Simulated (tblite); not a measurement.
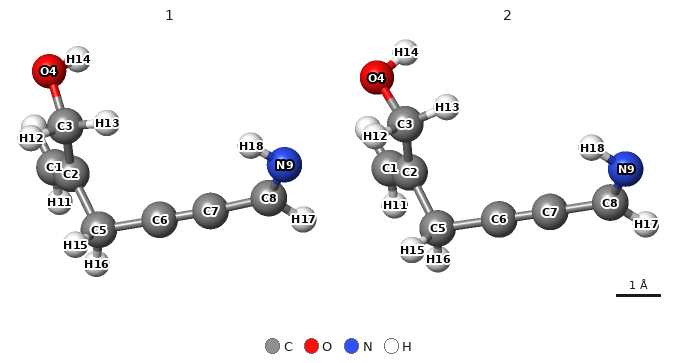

Two geometries of C7H9NO, drawn at one scale. One is the start of a relaxation, the other its converged end. A ball-and-stick model, seen at a tilt.

These are results of GFN2-xTB geometry optimisation, gas phase (tblite), not measurements. 

Q: Which of the two is the end point?

A: Structure 1 is the relaxed one. After 92 geometry steps the energy has fallen by 39.3 kJ/mol. The atom that moves furthest after the best rigid fit is an H atom (0.41 Å). Largest moves by element: H 0.41 Å, O 0.32 Å, N 0.15 Å, C 0.14 Å. Among the contacts that change: H–N 1.054 → 1.020 Å, C–C 1.478 → 1.448 Å, C–H 1.122 → 1.096 Å, C–C 1.444 → 1.419 Å. Among the angles between lasting bonds that change: C–C–O 104.9° → 114.7°, C–C–H 115.8° → 108.7°, C–C–C 117.9° → 122.4°. Groups turn about C–O by about 30°.

The GFN2-xTB geometry optimisation behind this (18 atoms in its input) took 1.1 s on one thread of Intel Xeon at 2.7 GHz, with a peak memory of 0.18 GiB. The host was shared with other jobs.
